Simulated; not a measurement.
## Geometry relaxation of GdNi (part 1 of 2)

The run: geometry relaxation of GdNi (Cmcm, 4 atoms in the cell). Method and program: DFT r2SCAN+U, scalar-relativistic, plane waves, PAW, Ueff = 4 eV on Gd f.

The run did not end well. It belongs to a series of runs on one base structure; here: volume × 1.02. Figures and captions count atoms from 1; the log counts them from 0 in places.

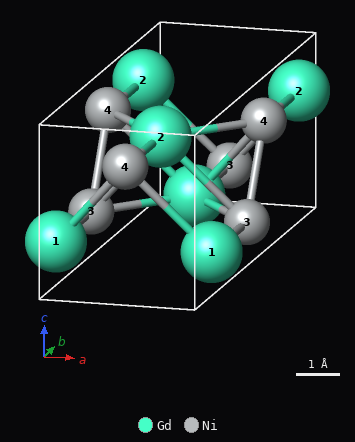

The structure as given in the input (ball-and-stick view of the cell 2 times as large as that of the calculation, set on its symmetry axes, seen slightly off an axis; atoms are numbered from 1 in the order of the input). Near neighbours in the crystal (not all of them lie inside the picture): Gd has 7 Ni at 2.88 to 3.04 Å; Ni has 7 Gd at 2.88 to 3.04 Å and 2 Ni at 2.55 Å.

### Outcome

```csv
quantity,value
outcome,stopped at the time limit
space group (tolerance 0.01 Å),Cmcm (63)
final cell,"a = 5.549 Å, b = 5.549 Å, c = 4.217 Å, α = 90.00°, β = 90.00°, γ = 139.95°"
hardware,"4 threads of AMD EPYC (Zen 3), 16 GiB of memory available, shared host"
wall time,1.9 min (CPU time 7.3 min)
peak memory,1.7 GiB
```

### What went wrong

The run was cut off by its time limit, so the output is incomplete.

### The input
```yaml
crystal:
  lattice:
    - [1.8987966647, -5.2113445242, 0.0]
    - [1.8987966647, 5.2113445242, 0.0]
    - [0.0, 0.0, 4.2213132797]
  atoms:
    - { symbol: Gd, position: [0.8608487637, 0.1391512363, 0.25], spin: 7.92 }
    - { symbol: Gd, position: [0.1391512363, 0.8608487637, 0.75], spin: 7.92 }
    - { symbol: Ni, position: [0.5689778402, 0.4310221598, 0.25], spin: -0.27 }
    - { symbol: Ni, position: [0.4310221598, 0.5689778402, 0.75], spin: -0.27 }
basis:
  ecutwfc: 500
  ecutrho_ratio: 4
kpoints:
  mp_grid: { grid: [8, 8, 8] }
hamiltonian:
  xc: r2scan
  hubbard:
    sites:
      - { species: Gd, l: f, u_eff: 4.0, starting_ns: start.occupation_matrices }
    ns_hold: { iters: 6 }
scf:
  occupations: { method: gaussian, width: 0.05 }
  lower_state_search: "off"
output:
  forces: true
  stress: true
  eigenvalues: true
  populations: true
magnetization:
  spin_polarized: true
relax:
  f_tol: 0.01
  max_steps: 40
  cell: { stress_tol: 0.1, fix: [volume] }
```

Run as:
```bash
dft run input.yaml --threads 4 --pin off --max-ram 6144MiB --backend cpu --events-out ev --progress --plain --runs-dir out
```

### The program's output
```
Gd: projections on atomic orbitals take those of the free atom [Kr 4d10] 4f7 5s2 5p6 5d1 6s2, of charge +0.00 (hamiltonian.pseudopotentials.projection_atoms); the dataset's partial waves leave at most 2.5e-4 of an orbital's norm unspanned inside its sphere
Ni: projections on atomic orbitals take those of the free atom [Ne] 3s2 3p6 3d8 4s2, of charge +0.00 (hamiltonian.pseudopotentials.projection_atoms); the dataset's partial waves leave at most 1.6e-6 of an orbital's norm unspanned inside its sphere
hamiltonian.hubbard.sites[].starting_ns: atoms 0, 1 take their starting occupation matrices from start.occupation_matrices, whose run converged (SHA-256 )
Engine: dft, x86_64-unknown-linux-gnu
Pseudopotentials: kind: paw
Pseudopotential: Gd, paw, valence charge 18, recommended cutoff 500 eV (meta_gga), Gd.paw
Pseudopotential: Ni, paw, valence charge 18, recommended cutoff 500 eV (meta_gga), Ni.paw
Functional definition: r2SCAN
  parameter k0 = 0.174
  parameter k1 = 0.065
  parameter a1 = 4.9479
  exchange = r2scan_x(k0 = k0, k1 = k1, a1 = a1)
  correlation = r2scan_c
Crystal: 4 atoms, lattice volume = 83.542 Å³
Basis set: ecut = 500 eV, 2095 PW (Γ), exchange–correlation on 180×180×128 points (64 copies of the dense FFT grid, shifted against one another)
Bands: 54, of which v1, the nominal top of the filled ones, is band 36 counted from 1 (35 counted from 0)
Symmetry: 8 space group operations
Space group: Cmcm (ITA 63), of the structure as read, at distance tolerance 4.4e-5 Å
Magnetic group: BNS 63.457 (UNI 555), of the structure as read, at distance tolerance 4.4e-5 Å
k-points: 105 of 512
Non-local potential: Gd, projectors of the file, l = 0: 3, l = 1: 2, l = 2: 2, l = 3: 3
Non-local potential: Ni, projectors of the file, l = 0: 3, l = 1: 2, l = 2: 3, l = 3: 1
PAW form: soft (Blöchl's): semilocal exchange-correlation on the pseudo side does not see the compensation charge
PAW frozen core: Gd, regenerated for the run's functional (the file was generated under x = pbe(κ = 0.804, μ = 0.2195149727645171), c = pbe(β = 0.06672455060314922))
PAW frozen core: Ni, regenerated for the run's functional (the file was generated under x = pbe(κ = 0.804, μ = 0.2195149727645171), c = pbe(β = 0.06672455060314922))
PAW one-centre angular grid: Gd, 2702 points (default); XC on 224 Gauss nodes
PAW one-centre angular grid: Ni, 590 points (default); XC on 160 Gauss nodes
Initial density: superposition of atomic densities (chi_scale 0.1, normalization cell)
Starting moments: Σ|m| = 16.38 μB on 4 of 4 sites
Initial wavefunctions: pseudopotential atomic-orbital guess
Functional: x = r2scan, c = r2scan; τ floored in thin density (d = 2e-4 eV/Å³)
SCF iter   1: F=—  HF=-30379.752981 eV  |F-HF|=—  |Δ(HF+E_count)|=         —  Δρ=2.58e-1 (↑2.12e-1 ↓2.58e-1)  dr2=3.73e1  dr2_τ=1.08e0  dr2_m=3.48e1  M=15.432 μB ∫|m|=15.820 μB  β_m=0.30  ethr=3.10e-3  ⟨swp⟩=5.8  Hψ=39009  notcnv=0  defer=11
preconditioner: auto → Kerker (q_TF=auto, 2.662 Å⁻¹)  [metal: Δε(μ)=0.003 eV  Ē_g=12.089 eV  σ=0.050 eV  W_gap=0.03  n_scr=26 (ndim 8)  ℏωp=29.3 eV  f_vac=0.000  D(μ)=1.45/eV (n_scr^D=8)]
spin=Collinear: Kerker preconditioning applied to the charge; magnetization (m = ρ↑ − ρ↓) channel mixes plain (no charge-response kernel on spin).
SCF iter   2: F=—  HF=-30378.853260 eV  |F-HF|=—  |Δ(HF+E_count)|=   9.00e-1  Δρ=1.74e-1 (↑1.46e-1 ↓1.74e-1)  dr2=3.19e0  dr2_τ=3.23e-1  dr2_m=1.91e1  M=15.460 μB ∫|m|=16.500 μB  β_m=1.00  ethr=3.10e-3  ⟨swp⟩=3.7  Hψ=27017  notcnv=0  defer=976  κ⁻¹=1.0e0(r=1)
SCF iter   3: F=—  HF=-30374.486920 eV  |F-HF|=—  |Δ(HF+E_count)|=    4.37e0  Δρ=3.39e-2 (↑3.39e-2 ↓3.29e-2)  dr2=5.54e0  dr2_τ=5.53e-2  dr2_m=2.61e-1  M=15.148 μB ∫|m|=15.844 μB  β_m=0.30  ethr=3.10e-3  ⟨swp⟩=3.0  Hψ=24030  notcnv=0  defer=961  κ⁻¹=7.4e-3(r=2)
SCF iter   4: F=—  HF=-30379.373926 eV  |F-HF|=—  |Δ(HF+E_count)|=    4.89e0  Δρ=6.08e-2 (↑6.08e-2 ↓4.57e-2)  dr2=6.13e0  dr2_τ=3.75e-2  dr2_m=2.08e-1  M=15.086 μB ∫|m|=16.407 μB  β_m=1.00  ethr=3.10e-3  ⟨swp⟩=3.1  Hψ=23502  notcnv=0  defer=966  κ⁻¹=2.1e-3(r=3)
SCF iter   5: F=—  HF=-30380.959119 eV  |F-HF|=—  |Δ(HF+E_count)|=    1.59e0  Δρ=8.92e-3 (↑8.92e-3 ↓6.15e-3)  dr2=7.95e-2  dr2_τ=5.73e-3  dr2_m=3.12e-2  M=14.974 μB ∫|m|=15.985 μB  β_m=0.30  ethr=3.10e-3  ⟨swp⟩=2.5  Hψ=18406  notcnv=0  defer=949  κ⁻¹=3.4e-5(r=4)
SCF iter   6: F=—  HF=-30382.586387 eV  |F-HF|=—  |Δ(HF+E_count)|=    1.63e0  Δρ=1.04e-2 (↑6.91e-3 ↓1.04e-2)  dr2=2.62e-1  dr2_τ=2.25e-3  dr2_m=3.25e-3  M=14.951 μB ∫|m|=16.088 μB  β_m=1.00  ethr=1.10e-4  ⟨swp⟩=2.6  Hψ=22581  notcnv=0  defer=949  κ⁻¹=2.0e-5(r=5)
SCF iter   7: F=—  HF=-30383.307984 eV  |F-HF|=—  |Δ(HF+E_count)|=   7.22e-1  Δρ=5.98e-3 (↑5.98e-3 ↓3.23e-3)  dr2=3.28e-2  dr2_τ=1.41e-3  dr2_m=2.78e-3  M=14.904 μB ∫|m|=15.968 μB  β_m=0.30  ethr=1.10e-4  ⟨swp⟩=2.4  Hψ=21942  notcnv=0  defer=966  κ⁻¹=6.2e-6(r=6)
Mixer restart at iter 7: flushing history
SCF iter   8: F=-30383.849593 eV  HF=-30383.741206 eV  |F-HF|=1.08e-1  |Δ(HF+E_count)|=         —  Δρ=1.50e-2 (↑1.50e-2 ↓9.61e-3)  dr2=4.28e-1  dr2_τ=1.20e-3  dr2_m=6.85e-3  M=14.892 μB ∫|m|=15.881 μB  β_m=1.20  ethr=4.56e-5  ⟨swp⟩=2.1  Hψ=20301  notcnv=0  defer=966
Mixer restart at iter 8: flushing history
spin-set hold released at iteration 8 (site moments contracting): the magnetisation degrees of freedom join the quasi-Newton model from the next iteration; the mixer history was flushed
SCF iter   9: F=-30384.082633 eV  HF=-30383.963854 eV  |F-HF|=1.19e-1  |Δ(HF+E_count)|=   2.23e-1  Δρ=6.67e-3 (↑6.67e-3 ↓2.40e-3)  dr2=3.43e-2  dr2_τ=6.03e-4  dr2_m=4.51e-3  M=14.846 μB ∫|m|=15.926 μB  β_m=1.20  ethr=4.56e-5  ⟨swp⟩=2.7  Hψ=21974  notcnv=0  defer=966  κ⁻¹=1.0e0(r=1)
SCF iter  10: F=-30384.090471 eV  HF=-30384.043848 eV  |F-HF|=4.66e-2  |Δ(HF+E_count)|=   8.00e-2  Δρ=6.51e-3 (↑6.51e-3 ↓4.40e-3)  dr2=9.58e-2  dr2_τ=2.64e-4  dr2_m=1.04e-3  M=14.850 μB ∫|m|=15.871 μB  β_m=1.20  ethr=4.56e-5  ⟨swp⟩=2.1  Hψ=23956  notcnv=0  defer=982  κ⁻¹=6.5e-4(r=2)
SCF iter  11: F=-30384.153332 eV  HF=-30384.154409 eV  |F-HF|=1.08e-3  |Δ(HF+E_count)|=   1.11e-1  Δρ=1.02e-3 (↑1.02e-3 ↓1.02e-3)  dr2=5.22e-3  dr2_τ=7.68e-6  dr2_m=9.17e-6  M=14.828 μB ∫|m|=15.882 μB  β_m=1.20  ethr=4.56e-5  ⟨swp⟩=2.4  Hψ=20482  notcnv=0  defer=981  κ⁻¹=1.7e-4(r=3)
SCF iter  12: F=-30384.156084 eV  HF=-30384.153630 eV  |F-HF|=2.45e-3  |Δ(HF+E_count)|=   7.79e-4  Δρ=1.42e-3 (↑1.42e-3 ↓9.46e-4)  dr2=2.38e-3  dr2_τ=1.07e-5  dr2_m=6.62e-5  M=14.832 μB ∫|m|=15.913 μB  β_m=1.20  ethr=7.26e-6  ⟨swp⟩=2.1  Hψ=19137  notcnv=0  defer=981  κ⁻¹=1.1e-4(r=4)
SCF iter  13: F=-30384.157124 eV  HF=-30384.157225 eV  |F-HF|=1.01e-4  |Δ(HF+E_count)|=   3.60e-3  Δρ=5.62e-4 (↑5.62e-4 ↓3.85e-4)  dr2=5.55e-4  dr2_τ=1.39e-6  dr2_m=8.54e-6  M=14.845 μB ∫|m|=15.941 μB  β_m=1.20  ethr=3.31e-6  ⟨swp⟩=2.0  Hψ=20011  notcnv=0  defer=981  κ⁻¹=1.9e-5(r=5)
SCF iter  14: F=-30384.157157 eV  HF=-30384.157343 eV  |F-HF|=1.86e-4  |Δ(HF+E_count)|=   1.17e-4  Δρ=4.55e-4 (↑4.55e-4 ↓2.60e-4)  dr2=3.80e-4  dr2_τ=5.26e-7  dr2_m=8.07e-6  M=14.841 μB ∫|m|=15.944 μB  β_m=1.20  ethr=7.71e-7  ⟨swp⟩=1.0  Hψ=11199  notcnv=0  defer=981  κ⁻¹=5.4e-6(r=6)
SCF iter  15: F=-30384.157375 eV  HF=-30384.157348 eV  |F-HF|=2.63e-5  |Δ(HF+E_count)|=   5.56e-6  Δρ=1.59e-4 (↑1.59e-4 ↓6.85e-5)  dr2=4.18e-5  dr2_τ=1.83e-7  dr2_m=2.59e-6  M=14.837 μB ∫|m|=15.944 μB  β_m=1.20  ethr=5.27e-7  ⟨swp⟩=1.6  Hψ=14202  notcnv=0  defer=981  κ⁻¹=1.4e-6(r=7)
SCF iter  16: F=-30384.157400 eV  HF=-30384.157193 eV  |F-HF|=2.07e-4  |Δ(HF+E_count)|=   1.56e-4  Δρ=7.28e-5 (↑7.28e-5 ↓2.53e-5)  dr2=6.05e-6  dr2_τ=3.46e-7  dr2_m=1.03e-6  M=14.837 μB ∫|m|=15.949 μB  β_m=1.20  ethr=5.81e-8  ⟨swp⟩=2.0  Hψ=17557  notcnv=0  defer=981  κ⁻¹=4.8e-7(r=8)
SCF iter  17: F=-30384.157411 eV  HF=-30384.157320 eV  |F-HF|=9.12e-5  |Δ(HF+E_count)|=   1.27e-4  Δρ=4.53e-5 (↑4.53e-5 ↓2.50e-5)  dr2=2.78e-6  dr2_τ=1.12e-7  dr2_m=2.04e-7  M=14.838 μB ∫|m|=15.952 μB  β_m=1.20  ethr=8.40e-9  ⟨swp⟩=2.0  Hψ=16264  notcnv=0  defer=981  κ⁻¹=2.7e-7(r=8)
SCF iter  18: F=-30384.157414 eV  HF=-30384.157406 eV  |F-HF|=7.98e-6  |Δ(HF+E_count)|=   8.67e-5  Δρ=6.70e-5 (↑6.70e-5 ↓3.87e-5)  dr2=6.84e-6  dr2_τ=2.13e-8  dr2_m=1.75e-7  M=14.838 μB ∫|m|=15.953 μB  β_m=1.20  ethr=3.86e-9  ⟨swp⟩=2.0  Hψ=17737  notcnv=0  defer=981  κ⁻¹=6.9e-7(r=8)
SCF iter  19: F=-30384.157418 eV  HF=-30384.157418 eV  |F-HF|=2.91e-7  |Δ(HF+E_count)|=   1.21e-5  Δρ=3.04e-5 (↑3.04e-5 ↓1.71e-5)  dr2=1.38e-6  dr2_τ=2.05e-9  dr2_m=4.01e-8  M=14.838 μB ∫|m|=15.954 μB  β_m=1.20  ethr=3.86e-9  ⟨swp⟩=2.0  Hψ=17094  notcnv=0  defer=981  κ⁻¹=3.3e-6(r=8)
SCF iter  20: F=-30384.157419 eV  HF=-30384.157418 eV  |F-HF|=1.13e-6  |Δ(HF+E_count)|=   7.40e-7  Δρ=6.53e-6 (↑6.53e-6 ↓3.53e-6)  dr2=6.75e-8  dr2_τ=8.66e-10  dr2_m=4.20e-9  M=14.838 μB ∫|m|=15.955 μB  β_m=1.20  ethr=1.39e-10  ⟨swp⟩=12.5  Hψ=59087  notcnv=0  κ⁻¹=7.8e-6(r=8)
SCF iter  21: F=-30384.157419 eV  HF=-30384.157419 eV  |F-HF|=1.95e-7  |Δ(HF+E_count)|=   1.04e-6  Δρ=6.59e-6 (↑6.59e-6 ↓3.86e-6)  dr2=5.67e-8  dr2_τ=3.46e-10  dr2_m=1.80e-9  M=14.838 μB ∫|m|=15.955 μB  β_m=1.20  ethr=9.38e-11  ⟨swp⟩=4.4  Hψ=35903  notcnv=0  κ⁻¹=9.3e-6(r=8)
SCF iter  22: F=-30384.157419 eV  HF=-30384.157419 eV  |F-HF|=5.62e-9  |Δ(HF+E_count)|=   2.22e-7  Δρ=3.75e-6 (↑3.75e-6 ↓2.47e-6)  dr2=2.01e-8  dr2_τ=6.77e-11  dr2_m=4.00e-10  M=14.838 μB ∫|m|=15.955 μB  ethr=7.87e-11  ⟨swp⟩=4.4  Hψ=35838  notcnv=0
SCF 1 converged in 22 iterations: F = -30384.157419 eV  dr2 = 2.01e-8
  greatest PAW one-centre occupation: 1.001 electrons in one spin orbital (limit 2), on the Ni atom at site 3 (counted from 0), in its partial waves of l = 1
relax step   1: F+E_penalty+E_count = -30384.15741896 eV  Δ(F+E_penalty+E_count) = +0.000e0 eV  max|allowed force component| = 4.758e-2 eV/Å  Δτ_max = 0.0000 Å  P = -1.564 GPa  Ω = 83.542 Å³  fix = [volume]  reactions: volume -1.564 GPa  (22 SCF iters, dr2 threshold 1.00e-7 eV, accepted)
Initial density: handed on by an earlier stage of this run
Starting moments: Σ|m| = 16.38 μB on 4 of 4 sites; this step starts from the density that it was given
Initial wavefunctions: those handed on with the density
iter 1 solved again at ethr=9.45e-6 eV; its pass at ethr=3.10e-3 eV (dr2=6.80e-3 eV) is discarded
SCF iter   1: F=—  HF=-30384.092998 eV  |F-HF|=—  |Δ(HF+E_count)|=         —  Δρ=9.68e-3 (↑7.55e-3 ↓9.68e-3)  dr2=6.67e-3  dr2_τ=7.17e-3  dr2_m=5.62e-2  M=14.836 μB ∫|m|=15.940 μB  β_m=1.20  ethr=9.45e-6  ⟨swp⟩=2.5  Hψ=43155  notcnv=0
preconditioner: auto → Kerker (q_TF=auto, 2.662 Å⁻¹)  [metal: Δε(μ)=0.007 eV  Ē_g=11.948 eV  σ=0.050 eV  W_gap=0.08  n_scr=26 (ndim 8)  ℏωp=29.3 eV  f_vac=0.000  D(μ)=2.81/eV (n_scr^D=26)]
spin=Collinear: Kerker preconditioning applied to the charge; magnetization (m = ρ↑ − ρ↓) channel mixes plain (no charge-response kernel on spin).
SCF iter   2: F=—  HF=-30384.157236 eV  |F-HF|=—  |Δ(HF+E_count)|=   6.42e-2  Δρ=1.16e-3 (↑1.16e-3 ↓8.69e-4)  dr2=1.98e-3  dr2_τ=2.42e-4  dr2_m=1.18e-4  M=14.838 μB ∫|m|=15.945 μB  β_m=1.20  ethr=9.26e-6  ⟨swp⟩=2.0  Hψ=21005  notcnv=0  κ⁻¹=1.0e0(r=1)
SCF iter   3: F=—  HF=-30384.157350 eV  |F-HF|=—  |Δ(HF+E_count)|=   1.13e-4  Δρ=7.59e-4 (↑7.59e-4 ↓6.67e-4)  dr2=1.78e-3  dr2_τ=4.28e-6  dr2_m=1.36e-5  M=14.841 μB ∫|m|=15.943 μB  β_m=1.20  ethr=2.75e-6  ⟨swp⟩=2.4  Hψ=17162  notcnv=0  κ⁻¹=2.7e-2(r=2)
SCF iter   4: F=—  HF=-30384.157217 eV  |F-HF|=—  |Δ(HF+E_count)|=   1.32e-4  Δρ=5.11e-4 (↑4.87e-4 ↓5.11e-4)  dr2=8.46e-4  dr2_τ=2.60e-6  dr2_m=1.10e-6  M=14.842 μB ∫|m|=15.946 μB  β_m=1.20  ethr=2.47e-6  ⟨swp⟩=1.0  Hψ=11340  notcnv=0  κ⁻¹=2.3e-3(r=3)
SCF iter   5: F=—  HF=-30384.157079 eV  |F-HF|=—  |Δ(HF+E_count)|=   1.38e-4  Δρ=1.95e-4 (↑1.95e-4 ↓1.56e-4)  dr2=2.82e-4  dr2_τ=3.72e-7  dr2_m=1.93e-6  M=14.844 μB ∫|m|=15.947 μB  β_m=1.20  ethr=1.17e-6  ⟨swp⟩=1.8  Hψ=15822  notcnv=0  κ⁻¹=1.1e-3(r=4)
SCF iter   6: F=—  HF=-30384.157062 eV  |F-HF|=—  |Δ(HF+E_count)|=   1.75e-5  Δρ=1.28e-4 (↑1.21e-4 ↓1.28e-4)  dr2=6.86e-5  dr2_τ=1.18e-7  dr2_m=1.23e-7  M=14.845 μB ∫|m|=15.948 μB  β_m=1.20  ethr=3.91e-7  ⟨swp⟩=2.4  Hψ=16065  notcnv=0  κ⁻¹=8.3e-5(r=5)
SCF iter   7: F=—  HF=-30384.157054 eV  |F-HF|=—  |Δ(HF+E_count)|=   7.55e-6  Δρ=4.51e-5 (↑3.52e-5 ↓4.51e-5)  dr2=4.83e-6  dr2_τ=4.35e-8  dr2_m=2.82e-7  M=14.845 μB ∫|m|=15.947 μB  β_m=1.20  ethr=9.53e-8  ⟨swp⟩=2.1  Hψ=16208  notcnv=0  κ⁻¹=2.8e-5(r=6)
Mixer restart at iter 7: flushing history
SCF iter   8: F=-30384.157055 eV  HF=-30384.157053 eV  |F-HF|=1.32e-6  |Δ(HF+E_count)|=         —  Δρ=2.39e-5 (↑2.39e-5 ↓2.25e-5)  dr2=1.09e-6  dr2_τ=1.23e-8  dr2_m=2.08e-8  M=14.845 μB ∫|m|=15.947 μB  β_m=1.20  ethr=6.71e-9  ⟨swp⟩=2.1  Hψ=16543  notcnv=0
SCF iter   9: F=-30384.157055 eV  HF=-30384.157054 eV  |F-HF|=7.44e-7  |Δ(HF+E_count)|=   8.09e-7  Δρ=1.72e-5 (↑1.72e-5 ↓1.61e-5)  dr2=7.40e-7  dr2_τ=6.51e-9  dr2_m=5.39e-9  M=14.845 μB ∫|m|=15.948 μB  β_m=1.20  ethr=1.51e-9  ⟨swp⟩=2.1  Hψ=15026  notcnv=0  κ⁻¹=1.0e0(r=1)
SCF iter  10: F=-30384.157055 eV  HF=-30384.157055 eV  |F-HF|=1.01e-7  |Δ(HF+E_count)|=   7.54e-7  Δρ=1.56e-5 (↑1.56e-5 ↓1.15e-5)  dr2=6.22e-7  dr2_τ=2.15e-9  dr2_m=8.10e-9  M=14.845 μB ∫|m|=15.948 μB  β_m=1.20  ethr=1.03e-9  ⟨swp⟩=2.0  Hψ=16949  notcnv=0  κ⁻¹=2.6e-1(r=2)
SCF iter  11: F=-30384.157055 eV  HF=-30384.157055 eV  |F-HF|=2.88e-9  |Δ(HF+E_count)|=   8.80e-8  Δρ=8.75e-6 (↑7.88e-6 ↓8.75e-6)  dr2=1.97e-7  dr2_τ=7.06e-10  dr2_m=4.86e-9  M=14.846 μB ∫|m|=15.948 μB  β_m=1.20  ethr=8.64e-10  ⟨swp⟩=2.2  Hψ=16777  notcnv=0  κ⁻¹=2.1e-2(r=3)
SCF iter  12: F=-30384.157055 eV  HF=-30384.157055 eV  |F-HF|=1.42e-8  |Δ(HF+E_count)|=   6.25e-8  Δρ=4.44e-6 (↑4.44e-6 ↓3.47e-6)  dr2=6.14e-8  dr2_τ=2.13e-10  dr2_m=9.49e-10  M=14.845 μB ∫|m|=15.948 μB  ethr=1.96e-10  ⟨swp⟩=4.8  Hψ=41295  notcnv=0
SCF 2 converged in 12 iterations: F = -30384.157055 eV  dr2 = 6.14e-8
relax step   2: F+E_penalty+E_count = -30384.15705521 eV  Δ(F+E_penalty+E_count) = +3.638e-4 eV  max|allowed force component| = 7.896e-2 eV/Å  Δτ_max = 0.0146 Å  P = -1.389 GPa  Ω = 83.542 Å³  fix = [volume]  (12 SCF iters, dr2 threshold 1.41e-7 eV, rejected (line search))
iter 1 solved again at ethr=1.80e-6 eV; its pass at ethr=3.10e-3 eV (dr2=1.29e-3 eV) is discarded
```
